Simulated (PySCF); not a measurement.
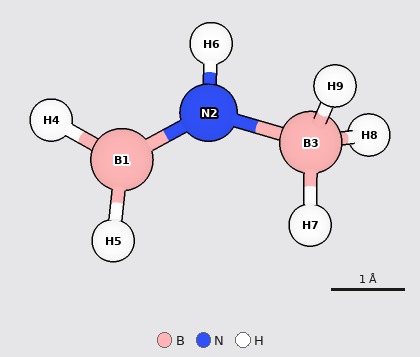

Figure 1. The starting structure (ball-and-stick view, seen at a tilt; atoms are numbered from 1 in the order of the input).

**B₂NH₆ (charge −1): geometry relaxation**

B₂NH₆, charge −1, computed with PBE0-D3(BJ)/ma-def2-SVP geometry optimisation, gas phase (PySCF 2.14.0).

### Input
```
{"job": {"xc": "PBE0", "basis": "ma-def2-SVP", "d3": "d3bj", "grid": 1, "kind": "geom"}, "charge": -1, "multiplicity": 1}
B      1.330034     0.050045     0.002330
N      0.061311    -0.347594     0.286160
B     -1.328570     0.319153     0.100741
H      2.269045    -0.666093     0.242596
H      1.551779     1.107239    -0.488306
H     -0.059170    -1.261600     0.704137
H     -1.217847     1.415796    -0.403600
H     -2.016514    -0.408821    -0.613764
H     -1.868809     0.411169     1.202880
```

The first line tells a small driver script what to run in PySCF; the rest is the geometry in Å.

Launch command:
```bash
OMP_NUM_THREADS=1 python <driver script> task.json out
```

### The program's output
```
step   0  E = -107.91052029  max force = 0.015419
step   1  E = -107.91271265  max force = 0.002608
step   2  E = -107.91274337  max force = 0.000214
step   3  E = -107.91274407  max force = 0.000070
optimisation converged
```

### Trajectory as extended XYZ (Å, eV, eV/Å), 4 frames, from step=0 to step=3
```
9
Properties=species:S:1:pos:R:3:forces:R:3 step=0 energy=-2936.39482
B     1.3300    0.0500    0.0023    0.2047  -0.2437   0.0890
N     0.0613   -0.3476    0.2862   -0.7386  -0.0843   0.1055
B    -1.3286    0.3191    0.1007    0.3093  -0.2659   0.0995
H     2.2691   -0.6661    0.2426    0.4683  -0.3954   0.1394
H     1.5518    1.1072   -0.4883    0.1205   0.7929  -0.3651
H    -0.0592   -1.2616    0.7041    0.2052  -0.1983   0.0719
H    -1.2179    1.4158   -0.4036    0.0577   0.5659  -0.2595
H    -2.0165   -0.4088   -0.6138   -0.3447  -0.2271  -0.2530
H    -1.8688    0.4112    1.2029   -0.2824   0.0560   0.3723
9
Properties=species:S:1:pos:R:3:forces:R:3 step=1 energy=-2936.45448
B     1.3393    0.0490    0.0004    0.1046   0.0591  -0.0342
N     0.0563   -0.3542    0.2895    0.0261  -0.0789   0.0326
B    -1.3361    0.3101    0.1047   -0.1341   0.0516  -0.0147
H     2.2984   -0.6869    0.2499   -0.0470   0.0141  -0.0017
H     1.5660    1.1407   -0.5082   -0.0269  -0.0510   0.0234
H    -0.0138   -1.2781    0.7095    0.0083   0.0308  -0.0136
H    -1.2189    1.4364   -0.4134    0.0155  -0.0578   0.0253
H    -2.0595   -0.4162   -0.6242    0.0303   0.0356   0.0344
H    -1.9082    0.4158    1.2197    0.0233  -0.0035  -0.0515
9
Properties=species:S:1:pos:R:3:forces:R:3 step=2 energy=-2936.45532
B     1.3401    0.0488   -0.0002    0.0011   0.0038  -0.0014
N     0.0571   -0.3570    0.2909   -0.0071   0.0066  -0.0019
B    -1.3384    0.3117    0.1043    0.0110  -0.0035   0.0003
H     2.2962   -0.6873    0.2506   -0.0030   0.0030  -0.0006
H     1.5612    1.1384   -0.5095   -0.0042  -0.0080   0.0026
H    -0.0114   -1.2797    0.7120    0.0009   0.0009  -0.0001
H    -1.2114    1.4340   -0.4130    0.0046  -0.0063   0.0023
H    -2.0601   -0.4109   -0.6236   -0.0020   0.0012  -0.0015
H    -1.9087    0.4196    1.2161   -0.0013   0.0022   0.0003
9
Properties=species:S:1:pos:R:3:forces:R:3 step=3 energy=-2936.45534
B     1.3394    0.0476    0.0000   -0.0036  -0.0016   0.0014
N     0.0565   -0.3579    0.2919    0.0021   0.0008  -0.0002
B    -1.3374    0.3123    0.1040   -0.0002  -0.0027   0.0014
H     2.2954   -0.6878    0.2515    0.0016  -0.0003   0.0004
H     1.5593    1.1362   -0.5107    0.0004   0.0010  -0.0017
H    -0.0122   -1.2799    0.7143   -0.0005  -0.0001   0.0003
H    -1.2070    1.4336   -0.4139    0.0013   0.0011  -0.0010
H    -2.0603   -0.4090   -0.6242   -0.0007   0.0005  -0.0008
H    -1.9088    0.4225    1.2150   -0.0004   0.0013   0.0000
```

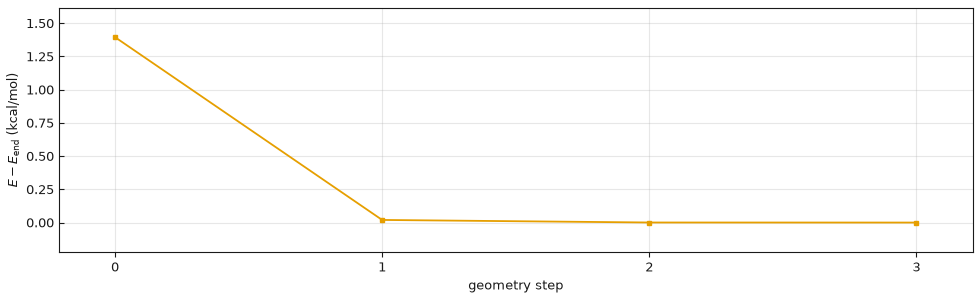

Figure 2. Progress of the relaxation, step by step (steps are counted from 0).

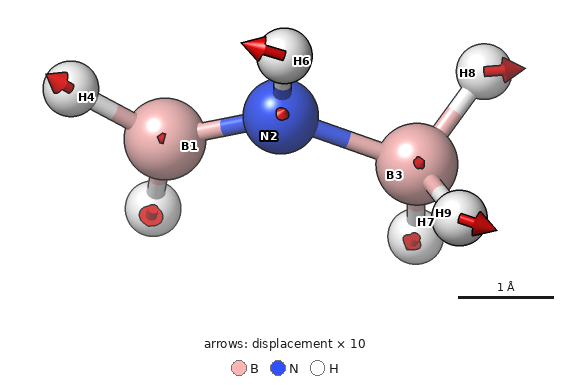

Figure 3. The starting structure with the displacements as red arrows, magnified 10 times (ball-and-stick view, seen at a tilt). The two geometries are laid on each other by the best rigid fit. The atom that moves furthest after the best rigid fit is H6 (0.050 Å). Largest moves by element: H 0.050 Å, N 0.013 Å, B 0.011 Å. Among the contacts that change: B1–H5 1.186 → 1.222 Å, B3–H7 1.212 → 1.242 Å, B1–H4 1.205 → 1.232 Å, B3–H8 1.230 → 1.254 Å. Among the angles that change: B3–N2–H6 109.3° → 112.3°, B1–N2–H6 117.5° → 114.7°. Over 3 geometry steps the energy falls by 1.40 kcal/mol. The largest force component goes from 0.79 to 0.0036 eV/Å. (Atoms are counted from 1 in the order of the input.)

### Results in brief

| quantity | value |
| --- | --- |
| outcome | converged |
| total energy | −107.912744 hartree |
| point group | Cs |
| hardware | 1 CPU thread, shared host |
| wall time | 4.6 s |
| peak memory | 0.36 GiB |

Hardware used: one thread of Arm Neoverse V2. The machine was shared with other jobs.
